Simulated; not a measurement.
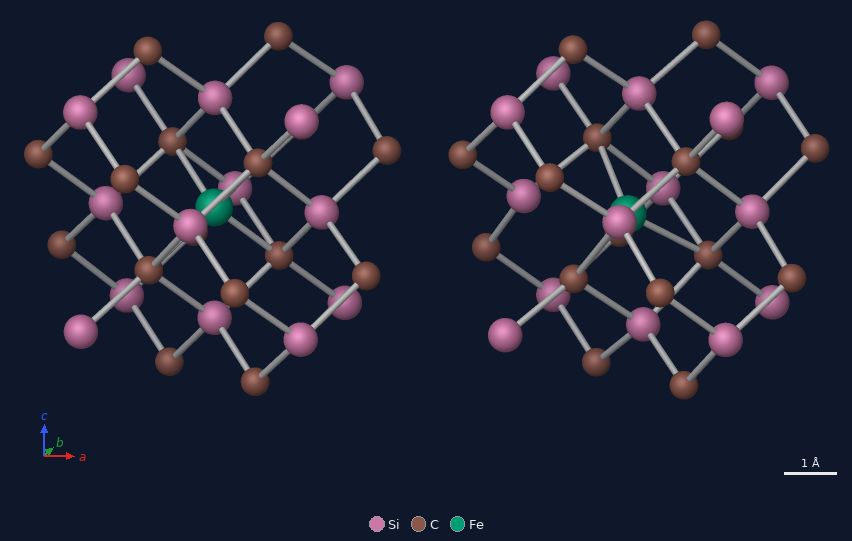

Two geometries of a defect cell of composition Si$_{32}$C$_{32}$Fe (cell charge +1), drawn at one scale. One is the start of a relaxation, the other its converged end. The picture is a ball-and-stick view of the atoms within 4.2 Å of the atom that moves most (axes of the cell of the calculation (origin shifted)), seen slightly off an axis.

Computed with an electronic-structure code, DFT, PBEsol, PAW, plane waves. (plane-wave cutoff 420 eV; k-point mesh 1 × 1 × 1; mesh shifted by (0.25, 0.25, 0.25); collinear spin; atoms relaxed in a fixed cell; force threshold 0.03 eV/Å; at most 80 steps)

Question: Which of the two is the end point?

Answer: The right one is the relaxed one. The atoms of the start lie slightly off their symmetric places, so part of the fall in energy undoes that. Over 10 accepted moves (13 points after the start) the energy falls by 2.552 eV per cell of the calculation. The largest force component goes from 3.7 to 0.028 eV/Å. The line search rejected the trial steps at points 7, 10, 12 of the run. The largest move is that of the Fe atom, 0.30 Å along [−2 −2 −1]. By element the largest moves are Fe 0.30 Å, Si 0.23 Å, C 0.17 Å. The cell doesn't change. Near-neighbour distances that change, for instance: Si–Si 3.092 → 3.432 Å, C–Si 1.918 → 2.245 Å, Fe–Si 2.152 → 2.462 Å, C–Si 1.892 → 2.167 Å. Bond angles that change, for instance: C–Fe–C 110.7° → 123.2°, C–Fe–C 109.5° → 98.1°, C–Fe–C 108.9° → 99.0°.

Limits of the set-up: the cell is charged, on a uniform background, and energies carry no finite-size correction.

Cost: the PBEsol relaxation behind this (65 atoms in its input) took 16 s of wall time on one NVIDIA GB200 GPU, with 8 threads of Arm Neoverse V2. Command: `dft run in.yaml --threads 8 --pin off --max-ram 118750MiB --runs-dir r --events-out ev --progress --plain --backend cuda --devices 0, --max-vram 170GiB`. The host was shared with other jobs. The program was a development build.
